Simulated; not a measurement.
**Run report: CH$_{3}$ClFOTa, single-point calculation**

- system: CH$_{3}$ClFOTa
- method: RKS PBE0-DH/def2-mTZVP

The geometry comes from this level: PBE0-D4/def2-TZVP.

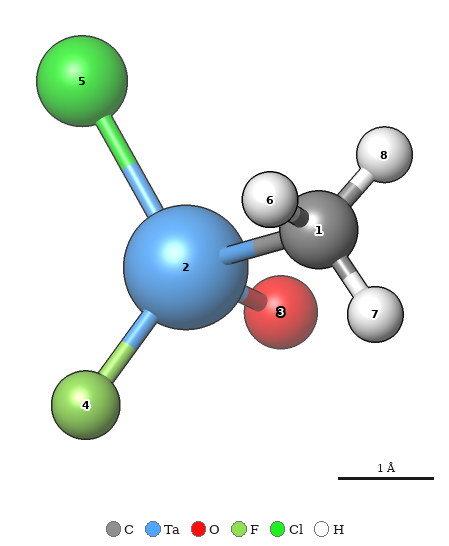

Fig. 1: The input geometry (ball-and-stick view, seen at a tilt; atoms are numbered from 1 in the order of the input). Sticks mark near contacts.

## Input
```yaml
crystal:
  periodic: [false, false, false]
  atoms:
    - {symbol: C, position_ang: [-0.838860, -0.278906, 0.692923]}
    - {symbol: Ta, position_ang: [0.773958, 0.150872, -0.640815]}
    - {symbol: O, position_ang: [2.154790, -0.168818, 0.310910]}
    - {symbol: F, position_ang: [0.687209, -1.076924, -2.048956]}
    - {symbol: Cl, position_ang: [0.678885, 2.382574, -1.188482]}
    - {symbol: H, position_ang: [-1.805444, -0.115788, 0.205046]}
    - {symbol: H, position_ang: [-0.785007, -1.316024, 1.038521]}
    - {symbol: H, position_ang: [-0.773432, 0.365915, 1.575154]}
basis:
  gaussian: {orbitals: def2-mTZVP, point_charges: [{charge: 2.00, position_ang: [4.771, -0.518, 0.514]}]}
hamiltonian: {xc: {name: PBE0-DH}}
kpoints: {mp_grid: {grid: [2, 2, 2]}}
output: {forces: true}
```

Hardware: 4 threads of Intel Xeon, 15 GiB of memory available, shared host.

Run as:
```bash
dft run in.yaml --threads 4 --pin off --events-out ev --progress --plain --max-ram 10444MiB
```

## What the program printed
```
Error: invalid value for `basis.gaussian`: such a run doesn't read kpoints; remove what it names
```

## What the run reported

- outcome: refused by the program

## What went wrong

A setting was made wrong on purpose: key. The program refused the input: “invalid value for `basis.gaussian`: such a run doesn't read kpoints; remove what it names”

Timing: the run behind this (8 atoms in its input) lasted 0.05 s of wall time on 4 threads of Intel Xeon 6975P-C. The machine was shared with other jobs. The program was a development build.
